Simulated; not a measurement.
# Zn: geometry relaxation

The run: geometry relaxation of Zn (Im-3m, 1 atom in the cell). Method and program: DFT, PBEsol, plane waves, PAW.

The structure was built on a prototype by a generator; it need not be a known phase. The run did not end well.

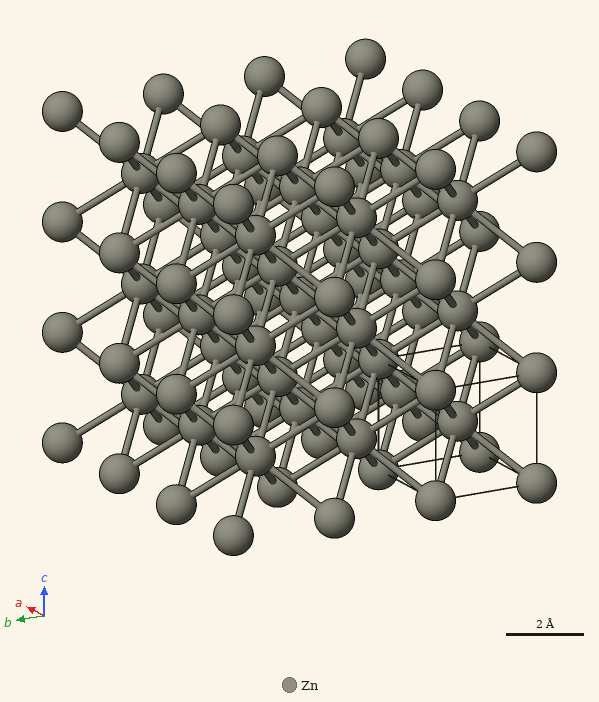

*The input geometry (ball-and-stick view of the cell 2 times as large as that of the calculation, set on its symmetry axes, repeated 3 × 3 × 3, seen at an oblique angle). An atom can appear more than once, as a periodic image.*

Near neighbours in the periodic cell (some may lie outside the picture): Zn has 8 Zn at 2.64 Å.

## Outcome

- outcome: stopped at the time limit
- space group (tolerance 0.01 Å): Im-3m (229)
- final cell: a = 2.651 Å, b = 2.651 Å, c = 2.651 Å, α = 109.47°, β = 109.47°, γ = 109.47°
- hardware: 1 thread of AMD EPYC (Zen 3), 32 GiB of memory available, shared host
- wall time: 2 min
- peak memory: 1.1 GiB

## Diagnosis

Settings chosen away from the usual ones: accuracy = "low", crystal.symmetry = {"detect": false}. The run was cut off by its time limit, so the output is incomplete. The input asks for low accuracy.

## The input
```yaml
crystal:
  lattice:
    - [-1.5238053889, 1.5238053889, 1.5238053889]
    - [1.5238053889, -1.5238053889, 1.5238053889]
    - [1.5238053889, 1.5238053889, -1.5238053889]
  atoms:
    - { symbol: Zn, position: [0.0, 0.0, 0.0] }
  symmetry: { detect: false }
kpoints:
  mp_grid: { grid: [19, 19, 19] }
scf:
  occupations: { method: fermi_dirac, width: 0.05 }
hamiltonian:
  xc: pbesol
  pseudopotentials: { kind: paw }
output:
  forces: true
  stress: true
relax:
  f_tol: 0.005
  max_steps: 40
  cell: {}
accuracy: low
```

Launch command:
```bash
dft run input.yaml --threads 1 --pin off --max-ram 2048MiB --backend cpu --events-out ev --progress --plain --runs-dir out
```

## Output
```
The last accepted step is kept in [file] (removed where the run ends without a failure and the disk answers)
Engine: dft, x86_64-unknown-linux-gnu
Pseudopotentials: kind: paw
Pseudopotential: Zn, paw, valence charge 12, recommended cutoff 420 eV (normal), Zn.paw
Functional definition: PBEsol
  exchange = pbesol_x
  correlation = pbesol_c
Crystal: 1 atoms, lattice volume = 14.153 Å³
Basis set: ecut = 420 eV, 249 PW (Γ), exchange–correlation on 36×36×36 points (8 copies of the dense FFT grid, shifted against one another)
Bands: 10, of which v1, the nominal top of the filled ones, is band 6 counted from 1 (5 counted from 0)
Symmetry: 1 space group operations
k-points: 3430 of 6859 (time reversal used)
Non-local potential: Zn, projectors of the file, l = 0: 2, l = 1: 2, l = 2: 3, l = 3: 1
PAW form: soft (Blöchl's): semilocal exchange-correlation on the pseudo side does not see the compensation charge
PAW frozen core: Zn, regenerated for the run's functional, and the local potential with it (the file was generated under x = pbe(κ = 0.804, μ = 0.2195149727645171), c = pbe(β = 0.06672455060314922))
PAW one-centre angular grid: Zn, 590 points (default); XC on 64 Gauss nodes
Initial density: superposition of atomic densities (neutral atoms: chi_scale 0, normalization atom), corrected by the library's trained network
Initial wavefunctions: pseudopotential atomic-orbital guess
Functional: x = pbesol(κ = 0.804, μ = 0.12345679012345678), c = pbesol(β = 0.046)
SCF iter   1: F=—  HF=-3280.811329 eV  |F-HF|=—  |Δ(HF+E_count)|=         —  Δρ=3.52e-3  dr2=8.09e-4  ethr=1.77e-3  ⟨swp⟩=5.0  Hψ=222798  notcnv=0
preconditioner: auto → none  [metal: Δε(μ)=0.026 eV  Ē_g=17.873 eV  σ=0.050 eV  W_gap=0.13  n_scr=0 (ndim 8)  ℏωp=34.2 eV  f_vac=0.000  D(μ)=0.39/eV (n_scr^D=0)]
SCF iter   2: F=—  HF=-3280.811261 eV  |F-HF|=—  |Δ(HF+E_count)|=   6.81e-5  Δρ=1.56e-3  dr2=2.14e-4  ethr=6.74e-6  ⟨swp⟩=2.0  Hψ=95598  notcnv=0  defer=59
SCF iter   3: F=—  HF=-3280.811131 eV  |F-HF|=—  |Δ(HF+E_count)|=   1.30e-4  Δρ=4.29e-4  dr2=7.55e-6  ethr=1.78e-6  ⟨swp⟩=2.0  Hψ=53479  notcnv=0  defer=59
SCF iter   4: F=—  HF=-3280.811137 eV  |F-HF|=—  |Δ(HF+E_count)|=   5.60e-6  Δρ=5.09e-5  dr2=1.95e-7  ethr=6.29e-8  ⟨swp⟩=2.8  Hψ=54889  notcnv=0  defer=59
iter 5 did not close the SCF: its close was put off for the readings that it lacked (scf_convergence_deferred on its scf_iter line)
SCF iter   5: F=-3280.811137 eV  HF=-3280.811137 eV  |F-HF|=1.16e-9  |Δ(HF+E_count)|=   1.03e-7  Δρ=3.08e-6  dr2=7.04e-10  ethr=1.62e-9  ⟨swp⟩=2.0  Hψ=51839  notcnv=0  defer=59
SCF iter   6: F=-3280.811137 eV  HF=-3280.811137 eV  |F-HF|=1.27e-11  |Δ(HF+E_count)|=  3.28e-10  Δρ=4.96e-7  dr2=2.05e-11  ethr=5.86e-12  ⟨swp⟩=1.8  Hψ=113374  notcnv=0
SCF 1 converged in 6 iterations: F = -3280.811137 eV  dr2 = 2.05e-11
  greatest PAW one-centre occupation: 0.983 electrons in one spin orbital (limit 2), on the Zn atom at site 0 (counted from 0), in its partial waves of l = 2
relax step   1: F+E_penalty+E_count = -3280.81113674 eV  Δ(F+E_penalty+E_count) = +0.000e0 eV  max|allowed force component| = 0.000e0 eV/Å  Δτ_max = 0.0000 Å  P = +1.157 GPa  Ω = 14.153 Å³  (6 SCF iters, dr2 threshold 1.00e-7 eV, accepted)
Crystal: 1 atoms, lattice volume = 14.273 Å³
Basis set: ecut = 420 eV, 321 PW (Γ), exchange–correlation on 36×36×36 points (8 copies of the dense FFT grid, shifted against one another)
Initial density: handed on by an earlier stage of this run
Initial wavefunctions: those handed on with the density
iter 1 solved again at ethr=8.12e-7 eV; its pass at ethr=3.10e-3 eV (dr2=9.75e-5 eV) is discarded
SCF iter   1: F=—  HF=-3280.811690 eV  |F-HF|=—  |Δ(HF+E_count)|=         —  Δρ=1.02e-3  dr2=1.03e-4  ethr=8.12e-7  ⟨swp⟩=2.1  Hψ=309306  notcnv=0
preconditioner: auto → none  [metal: Δε(μ)=0.020 eV  Ē_g=17.840 eV  σ=0.050 eV  W_gap=0.10  n_scr=0 (ndim 8)  ℏωp=34.0 eV  f_vac=0.000  D(μ)=0.38/eV (n_scr^D=0)]
SCF iter   2: F=—  HF=-3280.811667 eV  |F-HF|=—  |Δ(HF+E_count)|=   2.38e-5  Δρ=4.35e-4  dr2=1.08e-5  ethr=8.12e-7  ⟨swp⟩=2.0  Hψ=53937  notcnv=0
SCF iter   3: F=—  HF=-3280.811652 eV  |F-HF|=—  |Δ(HF+E_count)|=   1.41e-5  Δρ=1.18e-4  dr2=1.92e-6  ethr=9.02e-8  ⟨swp⟩=2.0  Hψ=54768  notcnv=0
SCF iter   4: F=-3280.811652 eV  HF=-3280.811652 eV  |F-HF|=1.35e-8  |Δ(HF+E_count)|=   8.62e-7  Δρ=1.63e-5  dr2=1.84e-8  ethr=8.33e-10  ⟨swp⟩=3.3  Hψ=143642  notcnv=0
SCF 2 converged in 4 iterations: F = -3280.811652 eV  dr2 = 1.84e-8
relax step   2: F+E_penalty+E_count = -3280.81165162 eV  Δ(F+E_penalty+E_count) = -5.149e-4 eV  max|allowed force component| = 0.000e0 eV/Å  Δτ_max = 0.0000 Å  P = +0.440 GPa  Ω = 14.273 Å³  energy of the carried Pulay correction = -7.949e-5 eV  (4 SCF iters, dr2 threshold 1.00e-7 eV, accepted)
Crystal: 1 atoms, lattice volume = 14.347 Å³
iter 1 solved again at ethr=3.29e-7 eV; its pass at ethr=3.10e-3 eV (dr2=3.95e-5 eV) is discarded
SCF iter   1: F=—  HF=-3280.811724 eV  |F-HF|=—  |Δ(HF+E_count)|=         —  Δρ=6.18e-4  dr2=3.93e-5  ethr=3.29e-7  ⟨swp⟩=2.1  Hψ=308305  notcnv=0
preconditioner: auto → none  [metal: Δε(μ)=0.005 eV  Ē_g=17.785 eV  σ=0.050 eV  W_gap=0.02  n_scr=0 (ndim 8)  ℏωp=34.0 eV  f_vac=0.000  D(μ)=0.37/eV (n_scr^D=0)]
SCF iter   2: F=—  HF=-3280.811711 eV  |F-HF|=—  |Δ(HF+E_count)|=   1.25e-5  Δρ=2.74e-4  dr2=4.22e-6  ethr=3.28e-7  ⟨swp⟩=2.0  Hψ=53271  notcnv=0
SCF iter   3: F=—  HF=-3280.811707 eV  |F-HF|=—  |Δ(HF+E_count)|=   4.07e-6  Δρ=7.16e-5  dr2=7.31e-7  ethr=3.52e-8  ⟨swp⟩=2.0  Hψ=54630  notcnv=0
SCF iter   4: F=-3280.811707 eV  HF=-3280.811707 eV  |F-HF|=9.90e-9  |Δ(HF+E_count)|=   3.09e-7  Δρ=1.30e-5  dr2=9.46e-9  ethr=8.33e-10  ⟨swp⟩=3.1  Hψ=140692  notcnv=0
SCF 3 converged in 4 iterations: F = -3280.811707 eV  dr2 = 9.46e-9
relax step   3: F+E_penalty+E_count = -3280.81170689 eV  Δ(F+E_penalty+E_count) = -5.528e-5 eV  max|allowed force component| = 0.000e0 eV/Å  Δτ_max = 0.0000 Å  P = +0.012 GPa  Ω = 14.347 Å³  energy of the carried Pulay correction = -1.286e-4 eV  (4 SCF iters, dr2 threshold 1.00e-7 eV, accepted)
```

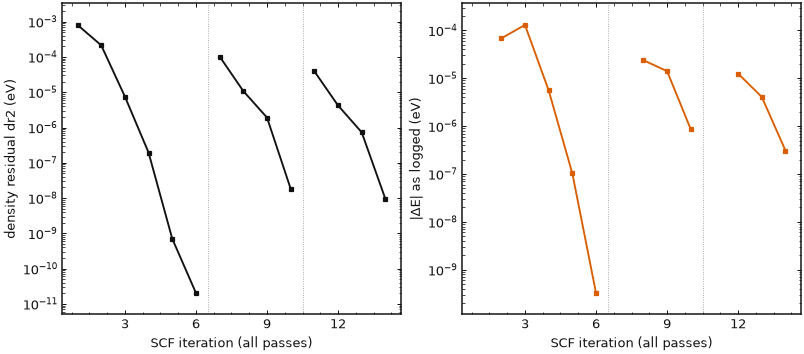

*Convergence of the self-consistent field: density residual dr2 and size of the energy change against the SCF iteration. The dotted lines part the SCF passes of the relaxation: geometry steps, rejected trials and re-solves on a re-selected basis.*

The passes take 6, 4 and 4 iterations.

```
Initial wavefunctions: pseudopotential atomic-orbital guess (no wavefunctions were taken with the density)
```

## Trajectory as extended XYZ (Å, eV, eV/Å), 3 frames, from step=1 to step=3
```
1
Lattice="-1.5238 1.5238 1.5238 1.5238 -1.5238 1.5238 1.5238 1.5238 -1.5238" Properties=species:S:1:pos:R:3:forces:R:3 step=1 energy=-3280.81114 pressure_GPa=1.16
Zn    0.0000    0.0000    0.0000    0.0000   0.0000   0.0000
1
Lattice="-1.5281 1.5281 1.5281 1.5281 -1.5281 1.5281 1.5281 1.5281 -1.5281" Properties=species:S:1:pos:R:3:forces:R:3 step=2 energy=-3280.81165 pressure_GPa=0.44
Zn    0.0000    0.0000    0.0000    0.0000   0.0000   0.0000
1
Lattice="-1.5307 1.5307 1.5307 1.5307 -1.5307 1.5307 1.5307 1.5307 -1.5307" Properties=species:S:1:pos:R:3:forces:R:3 step=3 energy=-3280.81171 pressure_GPa=0.01
Zn    0.0000    0.0000    0.0000    0.0000   0.0000   0.0000
```
